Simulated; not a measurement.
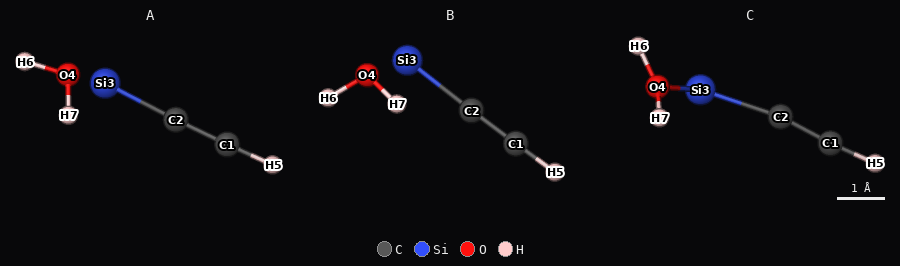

3 geometries from one relaxation of C2H3OSi (multiplicity 2), in shuffled order. The picture is a ball-and-stick view, seen from a free direction.

The run was meant to prepare an end point of a later path (hydrogen shift) calculation, from a guessed geometry; whether the relaxed structure still is that end point isn't judged here.

Computed with an electronic-structure code, UKS r2SCAN-D4/def2-SVP. Set-up: collinear spin; force threshold 0.02 eV/Å; at most 50 steps.

### Order the frames from highest to lowest energy.

C, A, B. They are steps 0, 5, 15, at +202.7 kJ/mol, +5.84 kJ/mol relative to the last. After 14 accepted moves (15 points after the start) the energy has fallen by 202.7 kJ/mol. Largest force component: 7.6 eV/Å at the start, 0.01 eV/Å at the end. The line search rejected the trial step at point 11 of the run, counted from 0. The forces were under the threshold at step 12 (counted from 0), but the run went on from there. The largest move after the best rigid fit is that of H6, 1.15 Å. Largest moves by element: H 1.15 Å, Si 0.81 Å, C 0.35 Å, O 0.33 Å. Near-neighbour distances that change, for instance: Si3–H6 1.966 → 2.621 Å, Si3–O4 1.637 → 2.125 Å, C1–C2 1.209 → 1.237 Å, C1–H5 1.052 → 1.076 Å. Among the angles between lasting bonds that change: H6–O4–H7 143.6° → 106.2°, C1–C2–Si3 168.7° → 177.6°, C2–C1–H5 175.4° → 179.1°.

Time and hardware: the r2SCAN-D4/def2-SVP relaxation behind this (7 atoms in its input) needed 46 s of wall time on 2 threads of AMD EPYC 9R14 (Zen 4), with a peak memory of 0.21 GiB. Command: `dft run input.yaml --threads 2 --pin off --max-ram 3072MiB --backend cpu --events-out ev --progress --plain --runs-dir out`. The host was shared, and the program was a development build.
